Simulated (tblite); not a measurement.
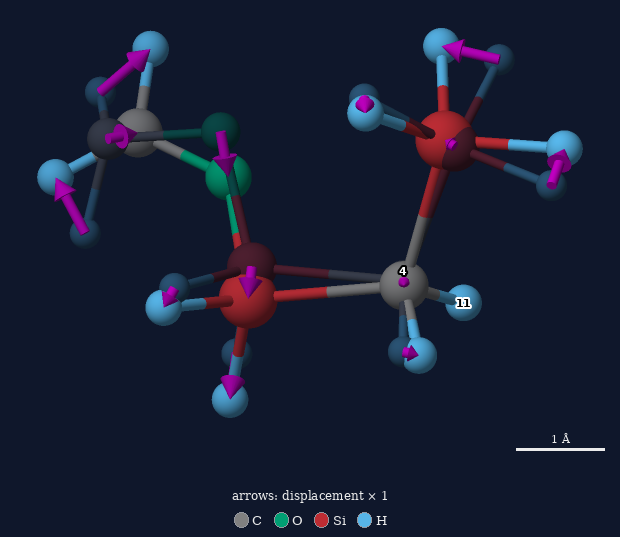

A relaxation of C2H9OSi2 (multiplicity 2). The starting structure is drawn faded, the final one solid; purple arrows show the displacements, at their true length. The two geometries are superimposed by the best rigid fit.

A ball-and-stick model, seen from a free direction.

All numbers below come from GFN2-xTB geometry optimisation, gas phase in tblite 0.8.0. 

Which element moves most?

Hydrogen: up to 0.81 Å, against 0.53 Å for oxygen.

Describe the change and its energy.

The energy falls by 19.2 kcal/mol in 91 geometry steps. The largest move after the best rigid fit is that of an H atom, 0.81 Å. Largest moves by element: H 0.81 Å, O 0.53 Å, C 0.43 Å, Si 0.37 Å. Near-neighbour distances that change, for instance: O–Si 1.716 → 1.633 Å, C–O 1.392 → 1.332 Å, C–H 1.127 → 1.073 Å, C–Si 1.851 → 1.889 Å. Among the angles between lasting bonds that change: C–O–Si 106.4° → 133.2°, H–C–H 107.1° → 122.5°, O–C–H 109.3° → 120.7°. The run took 0.68 s on 1 thread of Arm Neoverse V1, on a shared host.
